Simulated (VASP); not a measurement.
# BaTiO3 with AM05: from relaxation to properties, part 2 of 5

What structure and properties does AM05 give BaTiO3, and how near are they to the measured ones? The start is a cell from a database of measured crystal structures.

VASP 6.6.1, plane waves and PAW; the level of theory is named at each step.

So far, gap on the k-mesh (eV): step 2 (full relaxation (AM05)) 1.77. The relaxed cell has a = 3.967, c = 4.107 Å (conventional setting).

The database entry behind the starting cell differs from later determinations by our own check (c/a about 0.6 % short), so it need not match the best structure at ambient conditions.

## (3) Density, ELF and potential (AM05)

Level of this step: AM05; plane waves and PAW (Ba_sv, Ti_sv, O) (VASP).

A single point on the relaxed cell gives a clean self-consistent state, with density, ELF and potential written out.

File INCAR:

```
SYSTEM = BaTiO3
PREC = Accurate
ENCUT = 520
EDIFF = 1E-06
NELM = 100
ISMEAR = 0
SIGMA = 0.05
LREAL = .FALSE.
ALGO = Normal
GGA = AM
NBANDS = 26
LASPH = .TRUE.
LORBIT = 11
LWAVE = .FALSE.
LCHARG = .TRUE.
ISIF = 2
LELF = .TRUE.
LVHAR = .TRUE.
```

File POSCAR:

```
BaTiO3
1.0
    3.9673506692      0.0000000000      0.0000000000
    0.0000000000      3.9673506692      0.0000000000
    0.0000000000      0.0000000000      4.1069955824
Ba Ti O
1 1 3
Direct
    0.0000000000      0.0000000000      0.9958211917
    0.5000000000      0.5000000000      0.4776847135
    0.5000000000      0.5000000000      0.0338863595
    0.5000000000      0.0000000000      0.5178038677
    0.0000000000      0.5000000000      0.5178038677
```

File KPOINTS:

```
Automatic mesh
0
Gamma
6 6 6
0 0 0
```

The projector-augmented-wave data sets are Ba_sv, Ti_sv and O (PBE family, release 64).

Command:

```
$ mpirun -np 4 vasp_std
```

The log of the run:

```text
[banner, memory and clock lines left out]
running    4 mpi-ranks, on    1 nodes
 distrk:  each k-point on    4 cores,    1 groups
 distr:  one band on    1 cores,    4 groups

 POSCAR found type information on POSCAR BaTiO
 POSCAR found :  3 types and       5 ions
 [... a notice as in an earlier step ...]

 LDA part: xc-table for (Slater+PW92), standard interpolation
|                                                                             |
|           W    W    AA    RRRRR   N    N  II  N    N   GGGG   !!!           |
|           W    W   A  A   R    R  NN   N  II  NN   N  G    G  !!!           |
|           W    W  A    A  R    R  N N  N  II  N N  N  G       !!!           |
|           W WW W  AAAAAA  RRRRR   N  N N  II  N  N N  G  GGG   !            |
|           WW  WW  A    A  R   R   N   NN  II  N   NN  G    G                |
|           W    W  A    A  R    R  N    N  II  N    N   GGGG   !!!           |
|                                                                             |
|     The number of bands has been changed from the values supplied in        |
|     The orbitals not found in the WAVECAR file will be initialized with     |
|     random numbers, which is usually adequate. For correlated               |
|     calculations, however, you should redo the groundstate calculation.     |
|     I found NBANDS = 26. Now, NBANDS = 28.                                  |
|                                                                             |

 POSCAR, INCAR and KPOINTS ok, starting setup
 FFT: planning ... GRIDC
 FFT: planning ... GRID_SOFT
 FFT: planning ... GRID
 WAVECAR not read
 entering main loop
       N       E                     dE             d eps       ncg     rms          rms(c)
DAV:   1     0.431828121709E+03    0.43183E+03   -0.20770E+04  2240   0.155E+03
DAV:   2    -0.373968208258E+01   -0.43557E+03   -0.41298E+03  2576   0.425E+02
DAV:   3    -0.484586898709E+02   -0.44719E+02   -0.44226E+02  3140   0.134E+02
DAV:   4    -0.506237765849E+02   -0.21651E+01   -0.21605E+01  3324   0.250E+01
DAV:   5    -0.506851905655E+02   -0.61414E-01   -0.61402E-01  3044   0.343E+00    0.233E+01
DAV:   6    -0.410212870434E+02    0.96639E+01   -0.51500E+01  3300   0.662E+01    0.991E+00
DAV:   7    -0.409625491096E+02    0.58738E-01   -0.97427E+00  3040   0.229E+01    0.711E+00
DAV:   8    -0.407852125264E+02    0.17734E+00   -0.73836E-01  2744   0.830E+00    0.298E+00
DAV:   9    -0.408179162800E+02   -0.32704E-01   -0.23957E-01  3128   0.359E+00    0.134E+00
DAV:  10    -0.407991753992E+02    0.18741E-01   -0.10373E-01  2636   0.338E+00    0.384E-01
DAV:  11    -0.407983482708E+02    0.82713E-03   -0.68513E-03  3084   0.590E-01    0.125E-01
DAV:  12    -0.407980360679E+02    0.31220E-03   -0.11111E-03  2672   0.292E-01    0.418E-02
DAV:  13    -0.407980332835E+02    0.27844E-05   -0.17955E-04  2932   0.124E-01    0.183E-02
DAV:  14    -0.407980363283E+02   -0.30447E-05   -0.52311E-05  3080   0.523E-02    0.822E-03
DAV:  15    -0.407980375160E+02   -0.11877E-05   -0.12856E-05  3104   0.312E-02    0.992E-03
DAV:  16    -0.407980367481E+02    0.76784E-06   -0.49948E-06  2264   0.224E-02
   1 F= -.40798037E+02 E0= -.40798037E+02  d E =-.270266E-29
```

The job ended after 40 s (4 MPI ranks of Intel Xeon Platinum 8259CL at 2.50GHz (Skylake/Cascade Lake), shared host; peak memory 0.59 GiB).

Parts of OUTCAR (step 3):

```text
  LATTYP: Found a simple tetragonal cell.
 ALAT       =     3.9673506692
 C/A-ratio  =     1.0351985304

The static configuration has the point symmetry C_4v.

 Found     40 irreducible k-points:

   k-points           NKPTS =     40   k-points in BZ     NKDIM =     40   number of bands    NBANDS=     28

   dimension x,y,z NGX =    30 NGY =   30 NGZ =   32
   dimension x,y,z NGXF=    60 NGYF=   60 NGZF=   64

   ENCUT  =  520.0 eV  38.22 Ry    6.18 a.u.   7.38  7.38  7.64*2*pi/ulx,y,z

   NELECT =      40.0000    total number of electrons

 E-fermi :   4.2249

 k-point     1 :       0.0000    0.0000    0.0000
  band No.  band energies     occupation
    ...
     16       2.2501      2.00000
     17       2.5415      2.00000
     18       3.1449      2.00000
     19       3.3463      2.00000
     20       3.3463      2.00000
     21       5.6066      0.00000
     22       6.1161      0.00000
     23       6.1161      0.00000
     24       7.9760      0.00000
     25       8.1281      0.00000
    ...

 k-point     2 :       0.1667    0.0000    0.0000
  band No.  band energies     occupation
    ...
     16       2.0540      2.00000
     17       2.4011      2.00000
     18       2.7874      2.00000
     19       3.0539      2.00000
     20       3.1852      2.00000
     21       6.0728      0.00000
     22       6.2020      0.00000
     23       6.2882      0.00000
     24       8.0874      0.00000
     25       8.6667      0.00000
    ...

  Total       -0.0007507     -0.0007507      0.0365731      0.0000000      0.0000000      0.0000000
  in kB       -0.0186060     -0.0186060      0.9064567      0.0000000      0.0000000      0.0000000
  external PRESSURE =       0.2897482 kB  Pullay stress =       0.0000000 kB

  energy-cutoff  :      520.00
  volume of cell :       64.64
      direct lattice vectors                 reciprocal lattice vectors
     3.967350669  0.000000000  0.000000000     0.252057376  0.000000000  0.000000000
     0.000000000  3.967350669  0.000000000     0.000000000  0.252057376  0.000000000
     0.000000000  0.000000000  4.106995582     0.000000000  0.000000000  0.243486992

 POSITION                                       TOTAL-FORCE (eV/Angst)
 -----------------------------------------------------------------------------------
      0.00000      0.00000      4.08983         0.000000     -0.000000      0.001428
      1.98368      1.98368      1.96185        -0.000000      0.000000      0.004795
      1.98368      1.98368      0.13917        -0.000000     -0.000000     -0.002309
      1.98368      0.00000      2.12662        -0.000000     -0.000000     -0.001957
      0.00000      1.98368      2.12662        -0.000000     -0.000000     -0.001957
 -----------------------------------------------------------------------------------
    total drift:                                0.000000      0.000000     -0.000449

  FREE ENERGIE OF THE ION-ELECTRON SYSTEM (eV)
  ---------------------------------------------------
  free  energy   TOTEN  =       -40.7980367481 eV

  energy  without entropy=      -40.7980367481  energy(sigma->0) =      -40.79803675

 total charge
# of ion       s       p       d       tot
------------------------------------------
    1        2.002   5.639   0.330   7.971
    2        2.223   6.281   1.788  10.292
    3        1.566   3.452   0.000   5.018
    4        1.560   3.455   0.000   5.015
    5        1.560   3.455   0.000   5.015
--------------------------------------------------
tot          8.911  22.283   2.118  33.312

[... 2 parts as in an earlier step ...]

[... 6 further parts left out ...]
```

Numbers from this step:

```
SCF cycles   : 16
bands        : 28
Fermi energy : 4.225 eV
pressure     : 0.02897 GPa
```

Valence electrons inside each PAW sphere by angular momentum. Sphere charges, by row:

| atom | s (e) | p (e) | d (e) | tot (e) |
| --- | --- | --- | --- | --- |
| Ba1 | 2.002 | 5.639 | 0.33 | 7.971 |
| Ti2 | 2.223 | 6.281 | 1.788 | 10.29 |
| O3 | 1.566 | 3.452 | 0 | 5.018 |
| O4 | 1.56 | 3.455 | 0 | 5.015 |
| O5 | 1.56 | 3.455 | 0 | 5.015 |

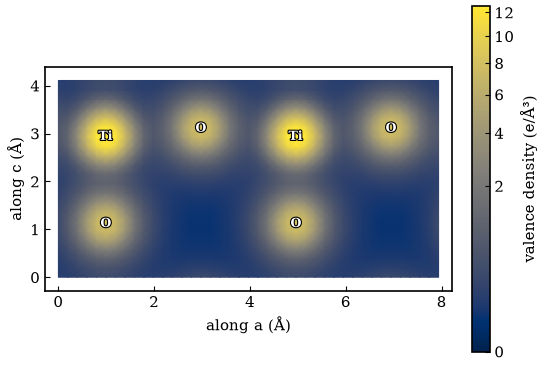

Valence density in the ac plane at fractional y = 0.500, with atoms of Ti and O within 0.2 Å of it. It is the smooth field of the valence electrons, not physical close to the nuclei. The map starts off the cell's origin, so that atoms lie inside it. The colour scale is stretched toward low values.

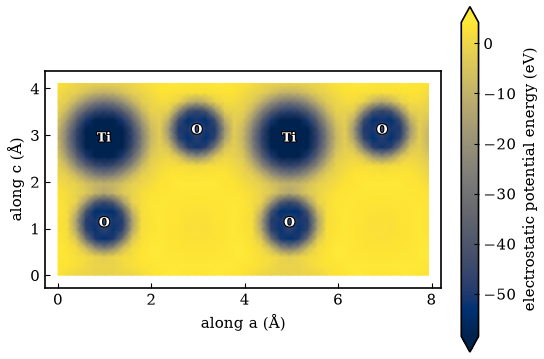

Electrostatic potential energy in the ac plane at fractional y = 0.500, with atoms of Ti and O within 0.2 Å of it. With pseudopotentials it is smooth inside the atoms' cores, unlike the true potential. The map starts off the cell's origin, so that atoms lie inside it.

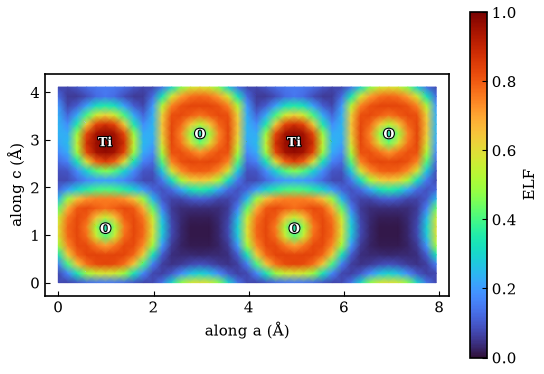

ELF in the ac plane at fractional y = 0.500, with atoms of Ti and O within 0.2 Å of it. It is the smooth field of the valence electrons, not physical close to the nuclei. The map starts off the cell's origin, so that atoms lie inside it.

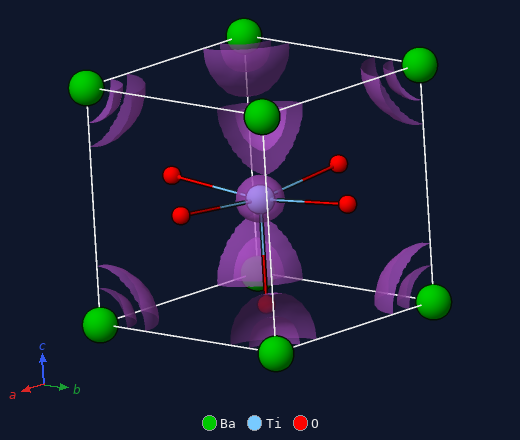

Surface of ELF = 0.85.

In this run the pressure is 0.03 GPa, small enough to go on.

## (4) Bands along the symmetry lines (AM05)

Levels along the symmetry lines show where the bands peak and cross; KPOINTS_OPT computes them in the converged potential.

File INCAR:

```
SYSTEM = BaTiO3
PREC = Accurate
ENCUT = 520
EDIFF = 1E-06
NELM = 100
ISMEAR = 0
SIGMA = 0.05
LREAL = .FALSE.
ALGO = Normal
GGA = AM
NBANDS = 35
LASPH = .TRUE.
LORBIT = 11
LWAVE = .FALSE.
LCHARG = .FALSE.
KPAR = 4
```

POSCAR is that of step 3.

KPOINTS is that of step 3.

File KPOINTS_OPT:

```
Line mode
16
Line-mode
Reciprocal
  0.00000000   0.00000000   0.00000000 GAMMA
  0.00000000   0.50000000   0.00000000 X

  0.00000000   0.50000000   0.00000000 X
  0.50000000   0.50000000   0.00000000 M

  0.50000000   0.50000000   0.00000000 M
  0.00000000   0.00000000   0.00000000 GAMMA

  0.00000000   0.00000000   0.00000000 GAMMA
  0.00000000   0.00000000   0.50000000 Z

  0.00000000   0.00000000   0.50000000 Z
  0.00000000   0.50000000   0.50000000 R

  0.00000000   0.50000000   0.50000000 R
  0.50000000   0.50000000   0.50000000 A

  0.50000000   0.50000000   0.50000000 A
  0.00000000   0.00000000   0.50000000 Z

  0.00000000   0.50000000   0.00000000 X
  0.00000000   0.50000000   0.50000000 R

  0.50000000   0.50000000   0.00000000 M
  0.50000000   0.50000000   0.50000000 A
```

Command:

```
$ mpirun -np 4 vasp_std
```

The log of the run:

```text
[banner, memory and clock lines left out]
running    4 mpi-ranks, on    1 nodes
 distrk:  each k-point on    1 cores,    4 groups
 distr:  one band on    1 cores,    1 groups

 POSCAR found type information on POSCAR BaTiO
 POSCAR found :  3 types and       5 ions
 [... a notice as in an earlier step ...]

 LDA part: xc-table for (Slater+PW92), standard interpolation
 POSCAR, INCAR and KPOINTS ok, starting setup
 FFT: planning ... GRIDC
 FFT: planning ... GRID_SOFT
 FFT: planning ... GRID
 WAVECAR not read
 entering main loop
       N       E                     dE             d eps       ncg     rms          rms(c)
DAV:   1     0.396343919290E+03    0.39634E+03   -0.20033E+04  2800   0.124E+03
DAV:   2    -0.908811001533E+01   -0.40543E+03   -0.37565E+03  3041   0.349E+02
DAV:   3    -0.489259587696E+02   -0.39838E+02   -0.39176E+02  3938   0.109E+02
DAV:   4    -0.506495176673E+02   -0.17236E+01   -0.17144E+01  3957   0.188E+01
DAV:   5    -0.506859460761E+02   -0.36428E-01   -0.36405E-01  3695   0.244E+00    0.233E+01
DAV:   6    -0.413639878528E+02    0.93220E+01   -0.27281E+01  3506   0.529E+01    0.100E+01
DAV:   7    -0.409623924268E+02    0.40160E+00   -0.60738E+00  3233   0.186E+01    0.728E+00
DAV:   8    -0.407908408010E+02    0.17155E+00   -0.72354E-01  3444   0.756E+00    0.263E+00
DAV:   9    -0.408533535325E+02   -0.62513E-01   -0.21067E-01  4007   0.300E+00    0.219E+00
DAV:  10    -0.408118974737E+02    0.41456E-01   -0.33672E-01  3057   0.528E+00    0.856E-01
DAV:  11    -0.407982341897E+02    0.13663E-01   -0.28359E-02  3297   0.154E+00    0.137E-01
DAV:  12    -0.407979963638E+02    0.23783E-03   -0.15579E-03  3629   0.297E-01    0.414E-02
DAV:  13    -0.407980403106E+02   -0.43947E-04   -0.17784E-04  3407   0.761E-02    0.246E-02
DAV:  14    -0.407980361782E+02    0.41324E-05   -0.48030E-05  4354   0.557E-02    0.113E-02
DAV:  15    -0.407980368662E+02   -0.68805E-06   -0.52100E-06  3073   0.156E-02
   1 F= -.40798037E+02 E0= -.40798037E+02  d E =-.103995E-22
 Start KPOINTS_OPT (optional k-point list driver)
k-point batch [1-40\144]
       N       E                     dE             ncg
DAV:   1     0.111878270663E+04   -0.35724E+05     2800
DAV:   2    -0.144472975017E+05   -0.15566E+05     3056
DAV:   3    -0.160498462572E+05   -0.16025E+04     3903
DAV:   4    -0.161239800102E+05   -0.74134E+02     4022
DAV:   5    -0.161255010775E+05   -0.15211E+01     3497
DAV:   6    -0.161255244936E+05   -0.23416E-01     3608
DAV:   7    -0.161255252002E+05   -0.70658E-03     3480
DAV:   8    -0.161255252266E+05   -0.26448E-04     2944
DAV:   9    -0.161255252277E+05   -0.10607E-05     2530
DAV:  10    -0.161255252278E+05   -0.80603E-07     2223
[...]
k-point batch [121-144\144]
       N       E                     dE             ncg
DAV:   1     0.171348466506E+05   -0.32998E+05     1680
DAV:   2     0.773517477738E+04   -0.93997E+04     1841
DAV:   3     0.674048303930E+04   -0.99469E+03     2576
DAV:   4     0.670096035495E+04   -0.39523E+02     2257
DAV:   5     0.670007557467E+04   -0.88478E+00     2284
DAV:   6     0.670006117831E+04   -0.14396E-01     2165
DAV:   7     0.670006081300E+04   -0.36530E-03     2229
DAV:   8     0.670006080020E+04   -0.12803E-04     1613
DAV:   9     0.670006079965E+04   -0.55459E-06     1529
```

Wall time 1.7 min (4 MPI ranks); peak memory 1.1 GiB.

From OUTCAR (step 4):

```text
The static configuration has the point symmetry C_4v.

 Found     40 irreducible k-points:

   k-points           NKPTS =     40   k-points in BZ     NKDIM =     40   number of bands    NBANDS=     35

   NELECT =      40.0000    total number of electrons

 E-fermi :   4.1724

 k-point     1 :       0.0000    0.0000    0.0000
  band No.  band energies     occupation
    ...
     16       2.2507      2.00000
     17       2.5419      2.00000
     18       3.1454      2.00000
     19       3.3467      2.00000
     20       3.3467      2.00000
     21       5.6062      0.00000
     22       6.1159      0.00000
     23       6.1159      0.00000
     24       7.9756      0.00000
     25       8.1277      0.00000
    ...

 k-point     2 :       0.1667    0.0000    0.0000
  band No.  band energies     occupation
    ...
     16       2.0545      2.00000
     17       2.4015      2.00000
     18       2.7878      2.00000
     19       3.0543      2.00000
     20       3.1857      2.00000
     21       6.0725      0.00000
     22       6.2017      0.00000
     23       6.2879      0.00000
     24       8.0870      0.00000
     25       8.6664      0.00000
    ...

  Total       -0.0098251     -0.0098251      0.0275888      0.0000000      0.0000000      0.0000000
  in kB       -0.2435130     -0.2435130      0.6837823      0.0000000      0.0000000      0.0000000
  external PRESSURE =       0.0655854 kB  Pullay stress =       0.0000000 kB

 POSITION                                       TOTAL-FORCE (eV/Angst)
 -----------------------------------------------------------------------------------
      0.00000      0.00000      4.08983         0.000000     -0.000000      0.001454
      1.98368      1.98368      1.96185        -0.000000      0.000000      0.004001
      1.98368      1.98368      0.13917        -0.000000      0.000000     -0.001466
      1.98368      0.00000      2.12662        -0.000000     -0.000000     -0.001995
      0.00000      1.98368      2.12662        -0.000000     -0.000000     -0.001995
 -----------------------------------------------------------------------------------
    total drift:                                0.000000      0.000000     -0.000012

  FREE ENERGIE OF THE ION-ELECTRON SYSTEM (eV)
  ---------------------------------------------------
  free  energy   TOTEN  =       -40.7980368662 eV

  energy  without entropy=      -40.7980368662  energy(sigma->0) =      -40.79803687

 total charge
# of ion       s       p       d       tot
------------------------------------------
    1        2.002   5.639   0.330   7.971
    2        2.223   6.281   1.789  10.293
    3        1.566   3.452   0.000   5.018
    4        1.560   3.455   0.000   5.015
    5        1.560   3.455   0.000   5.015
--------------------------------------------------
tot          8.911  22.282   2.119  33.312

[... 7 parts as in an earlier step ...]

[... 5 further parts left out ...]
```

This step gave:

```
SCF cycles                        : 15
bands                             : 35
Fermi energy                      : 4.172 eV
pressure                          : 0.006559 GPa
least gap on mesh and path        : 1.765 eV
least direct gap on mesh and path : 2.259 eV
```

The electronic bands at the labelled points (eV, zero at the valence-band top; v1 is the highest filled band, c1 the lowest empty one):

```csv
point,v4,v3,v2,v1,c1,c2,c3,c4
Γ,-1.30,-0.70,-0.49,-0.49,1.77,2.27,2.27,4.13
X,-1.98,-1.75,-1.38,-1.17,2.38,3.52,3.61,4.19
M,-1.95,-1.11,-1.11,-0.07,3.64,3.64,4.00,4.44
Γ,-1.30,-0.70,-0.49,-0.49,1.77,2.27,2.27,4.13
Z,-2.07,-2.06,-0.74,-0.74,1.91,3.53,3.53,4.13
R,-1.82,-1.09,-1.03,-0.41,3.54,3.56,3.86,4.95
A,-2.58,-0.33,-0.33,0.00,4.13,4.13,4.20,6.21
Z,-2.07,-2.06,-0.74,-0.74,1.91,3.53,3.53,4.13
jump to X,-1.98,-1.75,-1.38,-1.17,2.38,3.52,3.61,4.19
R,-1.82,-1.09,-1.03,-0.41,3.54,3.56,3.86,4.95
jump to M,-1.95,-1.11,-1.11,-0.07,3.64,3.64,4.00,4.44
A,-2.58,-0.33,-0.33,0.00,4.13,4.13,4.20,6.21
```

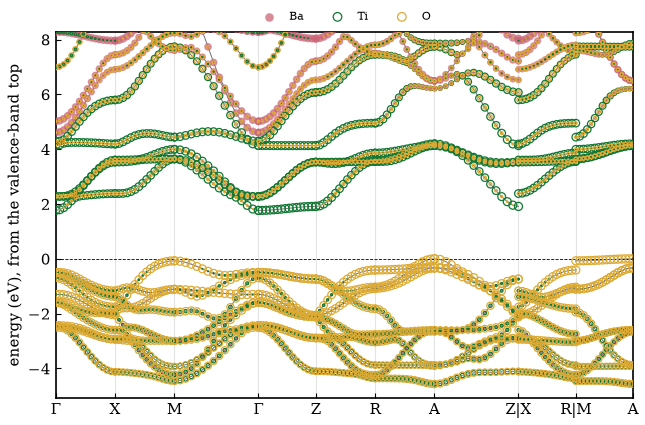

Electronic bands along the path; dots are coloured as in the legend, and their area grows with the weight.

The path finds the gap of the mesh within 0.02 eV, so the mesh comes close to both band edges.

(Part 2 of 5 ends here.)

[Lines on the potential files, build, host, timing and source positions are cut from VASP's logs without a mark.]

[Logs are printed without paths, hosts, clocks, repeated set-up lines and the standing remarks that a program may print on its own settings, such as how far it seeks lower states.]

[Hosts, paths, dates, database ids (printed as entryN), source tags and the programs' standing remarks are cut or masked in the printed files.]

[A measured line is paired with the nearest computed mode of its activity, which favours agreement.]

[In band tables of VASP the shares of atoms and orbitals are scaled to a sum of 1 inside the atoms' spheres.]
